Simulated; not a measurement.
# I(V) of Ni(111) / 3 layers graphene / Ni(111), part 2 of 3

Aim: the current through Ni(111) / 3 layers graphene / Ni(111) against voltage, with the density solved under bias.

unnamed code; plane-wave DFT, PBE+D3(BJ), PAW files, collinear spin; relaxation of a short slab with its lowest layers held; PAW set soft_1 (the session's first sound run).

So far: Set-up; Relaxing the junction's middle.

### Step 2. Relaxing the junction's middle (continued)

The steps of the relaxation:

| step | energy less that of the first step (eV) | largest force component (eV/Å) |
| --- | --- | --- |
| 1 | 0.0000 | 0.2633 |
| 2 | -0.0180 | 0.1690 |
| 3 | -0.0254 | 0.0540 |
| 4 | -0.0282 | 0.0765 |
| 5 | -0.0289 | 0.0055 |

Forces are held to the 6 operations that the run works with; a distortion that breaks them can't arise in this run.

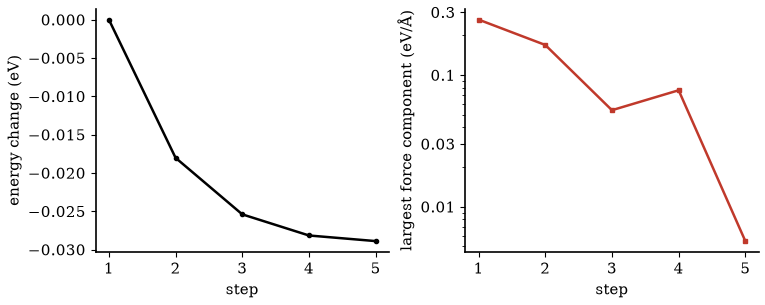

Energy and largest force along the relaxation.

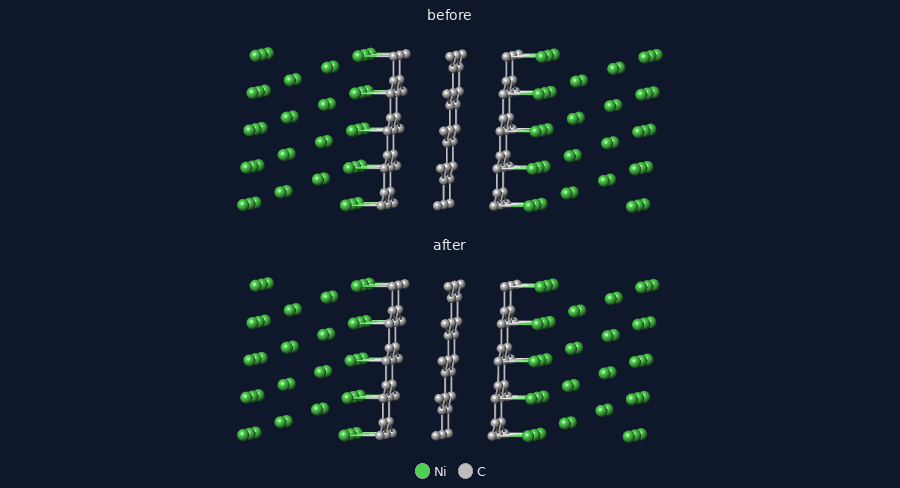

Before and after, at one scale. Bonds to atoms that aren't drawn are left out.

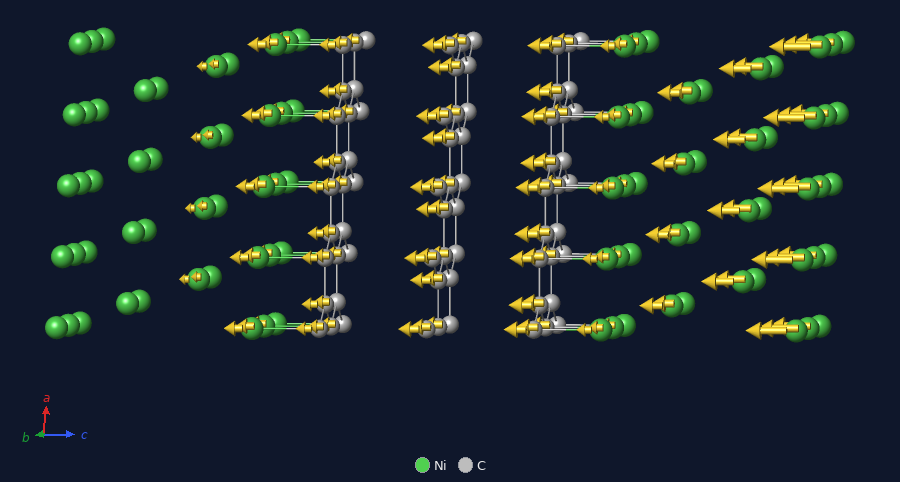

Displacements in the relaxation, exaggerated; the longest in the cell stands for 0.19 Å. Bonds to atoms that aren't drawn are left out. 4×2×1 cells are drawn. Some periodic images of atoms are drawn too.

The atoms that moved most (Å):

| atom | dx | dy | dz | length |
| --- | --- | --- | --- | --- |
| Ni14 | 0.000 | 0.000 | -0.192 | 0.192 |
| Ni13 | 0.000 | 0.000 | -0.151 | 0.151 |
| C10 | 0.000 | 0.000 | -0.110 | 0.110 |
| Ni12 | 0.000 | 0.000 | -0.107 | 0.107 |
| C9 | 0.000 | 0.000 | -0.105 | 0.105 |
| C7 | 0.000 | 0.000 | -0.096 | 0.096 |
| C8 | 0.000 | 0.000 | -0.096 | 0.096 |
| Ni4 | 0.000 | 0.000 | -0.087 | 0.087 |

This step gave:

- free energy: -48224.9412 eV
- energy at zero smearing: -48224.7077 eV
- Fermi energy: 8.031 eV
- magnetization: 4.811 μB
- absolute magnetization: 5.631 μB

The largest force component on a free atom ends at 0.0055 eV/Å, under the tolerance of 0.03, after 5 steps.

### Step 3. Current against voltage

This step: plane-wave DFT, PBE, PAW files, collinear spin; density and current solved under bias between two reservoirs (Landauer), middle relaxed in a short slab, bulk layers laid on; PAW set soft_1.

System of this step: Ni(111) / 3 layers graphene / Ni(111). The cell holds 33 atoms: 27 Ni and 6 C. Its edges and angles: a = 2.492 Å, b = 2.492 Å, c = 75.657 Å, α = 90.0°, β = 90.0°, γ = 120.0°. It derives from C and Ni. Regions: left lead, 14 atoms (14 Ni); barrier, 6 atoms (6 C); right lead, 13 atoms (13 Ni). Vacuum lies along c.

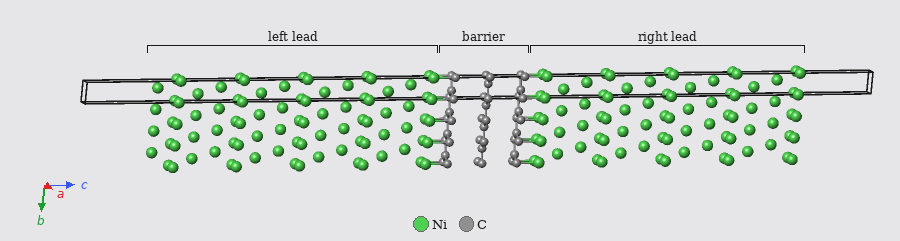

The cell of this step (nickel green, carbon grey). Bonds to atoms that aren't drawn are left out. 1×4×1 cells are drawn. Some periodic images of atoms are drawn too.

input.yaml reads:

```yaml
crystal:
  lattice:
    - [2.4918442969, 0.0, 0.0]
    - [-1.2459221485, 2.1580004634, 0.0]
    - [0.0, 0.0, 75.6573995604]
  atoms:
    - { symbol: Ni, position: [0.6666666667, 0.3333333333, 0.0925223447], spin: 1.0 }
    - { symbol: Ni, position: [0.0, 0.0, 0.1194143917], spin: 1.0 }
    - { symbol: Ni, position: [0.3333333333, 0.6666666667, 0.1463064388], spin: 1.0 }
    - { symbol: Ni, position: [0.6666666667, 0.3333333333, 0.1731984858], spin: 1.0 }
    - { symbol: Ni, position: [0.0, 0.0, 0.2000905329], spin: 1.0 }
    - { symbol: Ni, position: [0.3333333333, 0.6666666667, 0.2269825799], spin: 1.0 }
    - { symbol: Ni, position: [0.6666666667, 0.3333333333, 0.253874627], spin: 1.0 }
    - { symbol: Ni, position: [0.0, 0.0, 0.280766674], spin: 1.0 }
    - { symbol: Ni, position: [0.3333333333, 0.6666666667, 0.3076587211], spin: 1.0 }
    - { symbol: Ni, position: [0.6666666667, 0.3333333333, 0.3345507681], spin: 1.0 }
    - { symbol: Ni, position: [0.0, 0.0, 0.3614428152], spin: 1.0 }
    - { symbol: Ni, position: [0.3333333333, 0.6666666667, 0.3883348622], spin: 1.0 }
    - { symbol: Ni, position: [0.6666666667, 0.3333333333, 0.4145963319], spin: 1.0 }
    - { symbol: Ni, position: [0.0, 0.0, 0.4409626245], spin: 1.0 }
    - { symbol: C, position: [0.0, 0.0, 0.4688738738] }
    - { symbol: C, position: [0.3333333333, 0.6666666667, 0.4688857444] }
    - { symbol: C, position: [0.0, 0.0, 0.5128814701] }
    - { symbol: C, position: [0.6666666667, 0.3333333333, 0.5128822534] }
    - { symbol: C, position: [0.0, 0.0, 0.5570459227] }
    - { symbol: C, position: [0.3333333333, 0.6666666667, 0.5569766009] }
    - { symbol: Ni, position: [0.0, 0.0, 0.5852581393], spin: 1.0 }
    - { symbol: Ni, position: [0.3333333333, 0.6666666667, 0.6116651378], spin: 1.0 }
    - { symbol: Ni, position: [0.6666666667, 0.3333333333, 0.6385571848], spin: 1.0 }
    - { symbol: Ni, position: [0.0, 0.0, 0.6654492319], spin: 1.0 }
    - { symbol: Ni, position: [0.3333333333, 0.6666666667, 0.6923412789], spin: 1.0 }
    - { symbol: Ni, position: [0.6666666667, 0.3333333333, 0.719233326], spin: 1.0 }
    - { symbol: Ni, position: [0.0, 0.0, 0.746125373], spin: 1.0 }
    - { symbol: Ni, position: [0.3333333333, 0.6666666667, 0.7730174201], spin: 1.0 }
    - { symbol: Ni, position: [0.6666666667, 0.3333333333, 0.7999094671], spin: 1.0 }
    - { symbol: Ni, position: [0.0, 0.0, 0.8268015142], spin: 1.0 }
    - { symbol: Ni, position: [0.3333333333, 0.6666666667, 0.8536935612], spin: 1.0 }
    - { symbol: Ni, position: [0.6666666667, 0.3333333333, 0.8805856083], spin: 1.0 }
    - { symbol: Ni, position: [0.0, 0.0, 0.9074776553], spin: 1.0 }
magnetization:
  spin_polarized: true
kpoints:
  mp_grid: { grid: [9, 9, 1] }
hamiltonian:
  xc: pbe
  pseudopotentials: { kind: paw, paw: { folder: soft_1 } }
scf:
  occupations: { method: fermi_dirac, width: 0.1 }
  max_iter: 80
output:
  current_voltage:
    leads: [[4, 5], [27, 28]]
    bias: [0.25, 0.5, 1.0]
    kmesh: [24, 24]
    de: 0.036
    electrode_ends: [13, 20]
  write_potential: true
  write_density: true
  volumetric_format: npy
  elf: true
```

Command:

```console
> dft run input.yaml --threads 4 --pin off --max-ram 15360MiB --backend cpu --events-out ev --progress --plain --runs-dir out
```

Numbers of over 12 decimals in the logs are rounded to 6 here.

What it wrote:

```text
[...]
Crystal: 33 atoms, lattice volume = 406.840 Å³
Basis set: ecut = 420 eV, 7687 PW (Γ)
Bands: 323, of which v1, the nominal top of the filled ones, is band 255 counted from 1 (254 counted from 0)
Symmetry: 6 space group operations
[...]
k-points: 12 of 81 (time reversal used)
[...]
Starting moments: Σ|m| = 27 μB on 27 of 33 sites
[...]
SCF iter   1: F=—  HF=-159158.899454 eV  |F-HF|=—  |Δ(HF+E_count)|=         —  Δρ=4.47e-2 (↑3.83e-2 ↓4.47e-2)  dr2=3.03e1  dr2_m=3.20e-1  M=23.090 μB ∫|m|=24.477 μB  β_m=0.30  ethr=3.10e-3  ⟨swp⟩=6.4  Hψ=30204  notcnv=0  defer=250
[...]
SCF iter  20: F=-159176.185180 eV  HF=-159176.185180 eV  |F-HF|=4.79e-8  |Δ(HF+E_count)|=  6.69e-10  Δρ=1.19e-6 (↑3.35e-7 ↓1.19e-6)  dr2=4.83e-8  dr2_m=8.24e-10  M=15.677 μB ∫|m|=18.172 μB  ethr=1.46e-11  ⟨swp⟩=11.7  Hψ=30738  notcnv=0
SCF 1 converged in 20 iterations: F = -159176.185180 eV  dr2 = 4.83e-8
[...]
bias +0 V, iteration  1: dr2 2.65e-1 eV, mean Fermi level 13.2071 eV
bias +0 V, iteration  2: dr2 9.49e-2 eV, mean Fermi level 13.2078 eV
bias +0 V, iteration  3: dr2 1.36e-2 eV, mean Fermi level 13.2060 eV
bias +0 V, iteration  4: dr2 3.79e-2 eV, mean Fermi level 13.2102 eV
bias +0 V, iteration  5: dr2 6.28e-2 eV, mean Fermi level 13.2057 eV
bias +0 V, iteration  6: dr2 3.91e-3 eV, mean Fermi level 13.2085 eV
bias +0 V, iteration  7: dr2 1.37e-3 eV, mean Fermi level 13.2069 eV
bias +0 V, iteration  8: dr2 1.19e-3 eV, mean Fermi level 13.2078 eV
bias +0 V, iteration  9: dr2 8.47e-4 eV, mean Fermi level 13.2069 eV
bias +0 V, iteration 10: dr2 3.47e-3 eV, mean Fermi level 13.2078 eV
bias +0 V, iteration 11: dr2 1.05e-3 eV, mean Fermi level 13.2057 eV
bias +0 V, iteration 12: dr2 8.87e-4 eV, mean Fermi level 13.2074 eV
bias +0 V, iteration 13: dr2 1.03e-4 eV, mean Fermi level 13.2070 eV
bias +0 V, iteration 14: dr2 4.78e-5 eV, mean Fermi level 13.2070 eV
bias +0 V, iteration 15: dr2 3.34e-5 eV, mean Fermi level 13.2072 eV
bias +0 V, iteration 16: dr2 1.80e-5 eV, mean Fermi level 13.2071 eV
bias +0 V, iteration 17: dr2 6.18e-6 eV, mean Fermi level 13.2071 eV
bias +0 V, iteration 18: dr2 1.85e-6 eV, mean Fermi level 13.2071 eV
bias +0 V, iteration 19: dr2 1.02e-6 eV, mean Fermi level 13.2070 eV
bias +0 V, iteration 20: dr2 9.99e-7 eV, mean Fermi level 13.2071 eV
bias +0 V, iteration 21: dr2 8.21e-7 eV, mean Fermi level 13.2071 eV
bias +0 V, iteration 22: dr2 4.84e-7 eV, mean Fermi level 13.2071 eV
bias +0 V, iteration 23: dr2 4.95e-8 eV, mean Fermi level 13.2071 eV
bias +0.25 V, iteration  1: dr2 1.30e3 eV, mean Fermi level 13.2006 eV
bias +0.25 V, iteration  2: dr2 7.61e2 eV, mean Fermi level 13.2016 eV
bias +0.25 V, iteration  3: dr2 6.11e0 eV, mean Fermi level 13.2072 eV
bias +0.25 V, iteration  4: dr2 1.04e1 eV, mean Fermi level 13.1876 eV
bias +0.25 V, iteration  5: dr2 1.45e0 eV, mean Fermi level 13.2119 eV
bias +0.25 V, iteration  6: dr2 7.13e-1 eV, mean Fermi level 13.2039 eV
bias +0.25 V, iteration  7: dr2 1.36e-1 eV, mean Fermi level 13.2042 eV
bias +0.25 V, iteration  8: dr2 2.50e-2 eV, mean Fermi level 13.2047 eV
bias +0.25 V, iteration  9: dr2 5.11e-2 eV, mean Fermi level 13.2038 eV
bias +0.25 V, iteration 10: dr2 6.00e-2 eV, mean Fermi level 13.2045 eV
bias +0.25 V, iteration 11: dr2 1.16e-2 eV, mean Fermi level 13.2050 eV
bias +0.25 V, iteration 12: dr2 1.97e-3 eV, mean Fermi level 13.2053 eV
bias +0.25 V, iteration 13: dr2 2.67e-3 eV, mean Fermi level 13.2051 eV
bias +0.25 V, iteration 14: dr2 2.05e-3 eV, mean Fermi level 13.2050 eV
bias +0.25 V, iteration 15: dr2 1.22e-3 eV, mean Fermi level 13.2052 eV
bias +0.25 V, iteration 16: dr2 4.91e-4 eV, mean Fermi level 13.2052 eV
bias +0.25 V, iteration 17: dr2 2.01e-4 eV, mean Fermi level 13.2050 eV
[...]
bias +1 V, iteration 10: dr2 5.88e-6 eV, mean Fermi level 13.2070 eV
bias +1 V, iteration 11: dr2 3.07e-6 eV, mean Fermi level 13.2070 eV
bias +1 V, iteration 12: dr2 6.30e-6 eV, mean Fermi level 13.2071 eV
bias +1 V, iteration 13: dr2 2.12e-6 eV, mean Fermi level 13.2070 eV
bias +1 V, iteration 14: dr2 2.21e-6 eV, mean Fermi level 13.2070 eV
bias +1 V, iteration 15: dr2 5.98e-7 eV, mean Fermi level 13.2070 eV
bias +1 V, iteration 16: dr2 1.20e-7 eV, mean Fermi level 13.2070 eV
bias +1 V, iteration 17: dr2 2.90e-7 eV, mean Fermi level 13.2070 eV
bias +1 V, iteration 18: dr2 9.81e-7 eV, mean Fermi level 13.2070 eV
bias +1 V, iteration 19: dr2 2.60e-6 eV, mean Fermi level 13.2070 eV
bias +1 V, iteration 20: dr2 1.30e-7 eV, mean Fermi level 13.2070 eV
bias +1 V, iteration 21: dr2 6.25e-8 eV, mean Fermi level 13.2070 eV
transmission: 526 of 5246 steps passed
transmission: 1050 of 5246 steps passed
[...]
transmission: 5246 of 5246 steps passed
[...]
SCF converged after 20 iterations
Magnetization: 15.6765 μB (262.8383 up, 247.1617 down)
Absolute magnetization: 18.2006 μB (∫|ρ↑−ρ↓|, with the PAW one-centre terms)
[...]
Per-site moments (μB) at R_I (Å): [(0.676980, 1.027886), (0.670629, 1.027886), (0.627895, 1.027886), (0.616488, 1.027886), (0.616581, 1.027886), (0.620838, 1.027886), (0.620214, 1.027886), (0.624176, 1.027886), (0.622553, 1.027886), (0.620549, 1.027886), (0.615887, 1.027886), (0.602965, 1.011881), (0.588474, 1.011881), (0.531238, 0.871073), (-0.011937, 0.593450), (0.021187, 0.593450), (-0.00212578, 0.593450), (0.0011 [...]
Free energy (F): -159176.185180 eV
[...]
Internal energy: -159174.698550 eV  (E = F + TS)
E sigma→0 (E₀):  -159175.441865 eV
Entropy (-TS):   -1.486631 eV (-45.049 meV/atom)
Fermi energy:    13.204285 eV
[...]
--- Band table (eV; the first three rows and the last of 24) ---
  k-point 0 ↑: bands = [... 251 lower, 12.0941, 12.1333, 12.1333, 12.2068, 12.2068, 12.2425, 12.2425, 12.3296, ... 64 higher]
  k-point 1 ↑: bands = [... 251 lower, 12.1054, 12.1389, 12.1407, 12.1711, 12.2058, 12.2327, 12.2645, 12.2971, ... 64 higher]
  k-point 2 ↑: bands = [... 251 lower, 12.2199, 12.2453, 12.2592, 12.2859, 12.3106, 12.3661, 12.3756, 12.3997, ... 64 higher]
  k-point 11 ↓: bands = [... 251 lower, 13.3285, 13.3289, 13.3299, 13.3399, 13.4326, 13.7940, 13.9005, 18.1275, ... 64 higher]
--- Current–voltage curve ---
  leads      : [4, 5] from 7.00 to 29.38 and [27, 28] from 46.28 to 68.66 Å, reservoirs outside 21.24 and 54.42
  electrodes : end at 33.36 and 44.28 Å
  density    : 347 bands, filled at a thermal energy of 1.000e-1 eV; current at 300 K
  bias (V)   current (A)   every other point   every other energy   edges, levels   drop (V)   electrons moved   misfit (meV)   iterations
        +0      0.0000e0            0.0000e0             0.0000e0        0.0000e0     +0.000            0.00e0           26.0   23
     +0.25     2.2400e-8           1.8884e-8            2.2206e-8       4.8090e-8     +0.250           1.57e-3           26.1   30
      +0.5     2.9894e-8           3.3750e-8            2.9765e-8       5.4978e-8     +0.499           2.21e-3           26.3   14
        +1     8.5082e-8           9.4082e-8            8.4792e-8       3.3913e-7     +0.999           2.99e-3           26.5   21
  At 0 V the conductance is 2.4857e-7 S, 4.6225e12 S/m².
  At 0.25, 0.5, 1 V, more electrons lie in bound states, which couple to no lead and are filled by their side, than have moved since 0 V: before a thin film that holds them the field can be low. See output.current_voltage.electrode_ends.
```

It took 74 min on 4 threads of Arm Neoverse V1, shared host; peak memory 5.6 GiB; 4.8 h of CPU time.

The column dr2 measures how far the density is from self-consistency, as an energy; F and HF (Harris–Foulkes) agree once it is small.

Numbers from this step:

- free energy: -159176.1852 eV
- energy at zero smearing: -159175.4419 eV
- Fermi energy: 13.20 eV
- magnetization: 15.68 μB
- absolute magnetization: 18.20 μB
- conductance at 0 V: 4.62e12 S/m²
- conductance at 0 V per cell: 0.003208 G₀
- current at 0.25 V: 2.24e-8 A
- voltage drop at 0.25 V: 0.2497 V
- current at 0.5 V: 2.99e-8 A
- voltage drop at 0.5 V: 0.4994 V
- current at 1 V: 8.51e-8 A
- voltage drop at 1 V: 0.9988 V
- cell area: 5.377 Å²
- I/V at the lowest positive bias, per cell: 0.001156 G₀

Cell area 5.377 Å². The current through one cell by bias:

| bias (V) | I (nA) | current ampere up (nA) | current_ampere down (nA) |
| --- | --- | --- | --- |
| 0.000 | 0 | 0 | 0 |
| 0.250 | 22.4 | 5.27 | 17.1 |
| 0.500 | 29.9 | 12.1 | 17.8 |
| 1.000 | 85.1 | 43.8 | 41.3 |

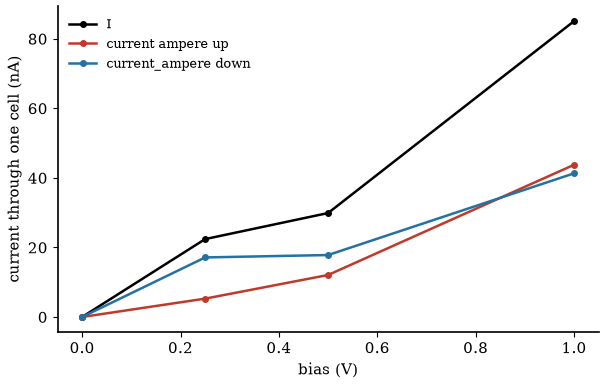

Current through one cell against bias.

Curves for up to five of the biases; the window between the two Fermi levels is ±V/2. The transmission per spin, zone mean, spin up by energy, zero at the mean Fermi level; read off at these points:

| energy (eV) | 0 V | 0.25 V | 0.5 V | 1 V |
| --- | --- | --- | --- | --- |
| -0.6 | - | - | - | 5.2e-4 |
| -0.4 | - | - | 6.9e-4 | 5.9e-4 |
| -0.2 | 5.5e-4 | 5.4e-4 | 6.5e-4 | 8.4e-4 |
| 0.0 | 5.4e-4 | 5.3e-4 | 5.6e-4 | 0.00164 |
| 0.2 | 6.2e-4 | 8.2e-4 | 6.8e-4 | 5.6e-4 |
| 0.4 | - | - | 5.8e-4 | 5.1e-4 |
| 0.6 | - | - | - | 5.4e-4 |

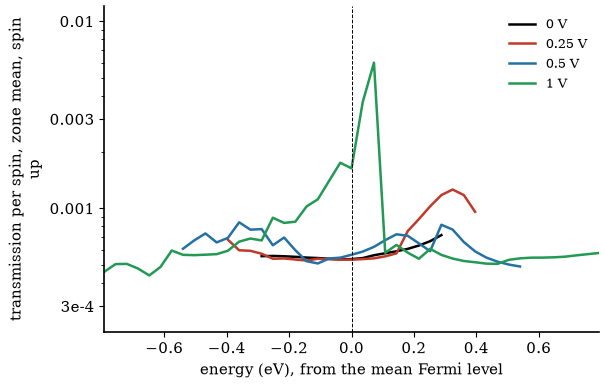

Transmission per spin, zone mean, spin up against energy.

Curves for up to five of the biases; the window between the two Fermi levels is ±V/2. Table of transmission per spin, zone mean, spin down by energy, zero at the mean Fermi level; read off at these points:

| energy (eV) | 0 V | 0.25 V | 0.5 V | 1 V |
| --- | --- | --- | --- | --- |
| -0.60 | - | - | - | 6.9e-4 |
| -0.40 | - | - | 4.6e-4 | 0.00362 |
| -0.20 | 5.6e-4 | 7.3e-4 | 9.3e-4 | 5.4e-4 |
| -0.14 | 0.00977 | 9.3e-4 | 0.00222 | 4.7e-4 |
| 0.00 | 0.00763 | 0.00289 | 6.9e-4 | 5.2e-4 |
| 0.11 | 0.0142 | 9.2e-4 | 7.5e-4 | 5.0e-4 |
| 0.20 | 0.00286 | 7.8e-4 | 7.0e-4 | 6.6e-4 |
| 0.40 | - | - | 8.4e-4 | 0.00145 |
| 0.60 | - | - | - | 0.00255 |
| 0.72 | - | - | - | 0.00708 |

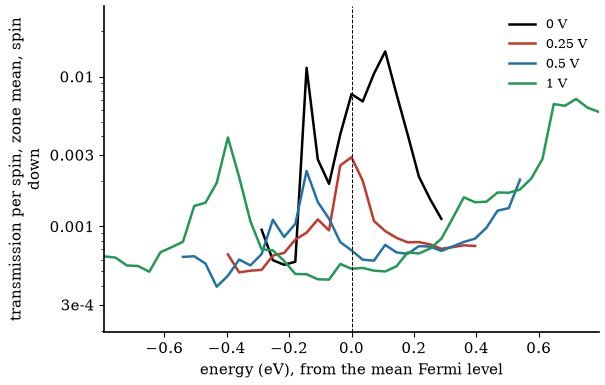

Transmission per spin, zone mean, spin down, plotted against energy.

Table of open channels of the leads at 0 V, zone mean by energy, zero at the Fermi level:

| energy (eV) | channels left up | channels_left down | channels right up | channels_right down |
| --- | --- | --- | --- | --- |
| -0.288 | 0.536 | 1.57 | 0.536 | 1.57 |
| -0.252 | 0.557 | 1.58 | 0.557 | 1.58 |
| -0.216 | 0.578 | 1.43 | 0.578 | 1.45 |
| -0.180 | 0.578 | 1.53 | 0.578 | 1.49 |
| -0.144 | 0.578 | 1.56 | 0.578 | 1.56 |
| -0.108 | 0.599 | 1.70 | 0.599 | 1.70 |
| -0.072 | 0.599 | 1.67 | 0.599 | 1.65 |
| -0.036 | 0.620 | 1.71 | 0.620 | 1.71 |
| 0.000 | 0.630 | 1.78 | 0.630 | 1.78 |
| 0.036 | 0.651 | 1.73 | 0.651 | 1.73 |
| 0.072 | 0.651 | 1.80 | 0.651 | 1.80 |
| 0.108 | 0.651 | 1.98 | 0.651 | 1.98 |
| 0.144 | 0.651 | 1.93 | 0.651 | 1.93 |
| 0.180 | 0.641 | 1.58 | 0.641 | 1.58 |
| 0.216 | 0.661 | 1.30 | 0.661 | 1.30 |
| 0.252 | 0.661 | 1.09 | 0.661 | 1.09 |
| 0.288 | 0.661 | 1.09 | 0.661 | 1.09 |

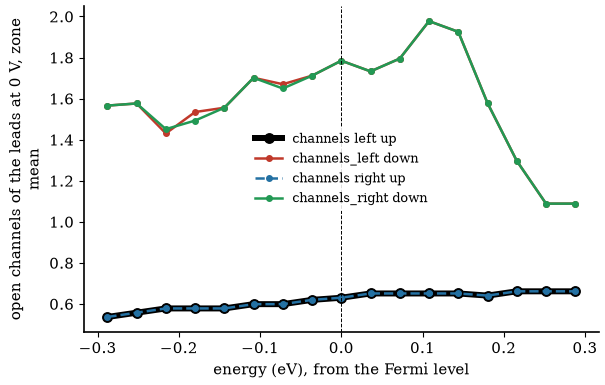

Open channels of the leads at 0 V, zone mean against energy.

The Hartree potential energy less that at 0 V, planar mean by z:

| z (Å) | 0.25 V (eV) | 0.5 V (eV) | 1 V (eV) |
| --- | --- | --- | --- |
| 0 | -0.0021 | -0.0016 | -7.0e-4 |
| 5 | 0.112 | 0.226 | 0.456 |
| 10 | 0.123 | 0.249 | 0.500 |
| 15 | 0.123 | 0.249 | 0.500 |
| 20 | 0.123 | 0.248 | 0.499 |
| 25 | 0.123 | 0.249 | 0.500 |
| 30 | 0.123 | 0.249 | 0.499 |
| 35 | 0.116 | 0.235 | 0.472 |
| 40 | -0.0504 | -0.144 | -0.334 |
| 45 | -0.128 | -0.252 | -0.501 |
| 50 | -0.127 | -0.251 | -0.500 |
| 55 | -0.126 | -0.250 | -0.498 |
| 60 | -0.127 | -0.251 | -0.500 |
| 65 | -0.127 | -0.251 | -0.500 |
| 70 | -0.125 | -0.248 | -0.495 |
| 75 | -0.0175 | -0.0323 | -0.0624 |

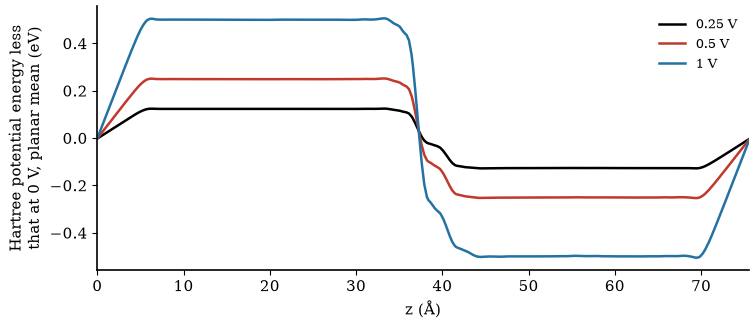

Hartree potential energy less that at 0 V, planar mean, plotted against z.

[end of part 2 of 3]

[Logs are printed without paths, hosts, clocks, repeated set-up lines and the standing remarks that a program may print on its own settings, such as how far it seeks lower states.]

[Hosts, paths, dates, database ids (printed as entryN), source tags and the programs' standing remarks are cut or masked in the printed files.]
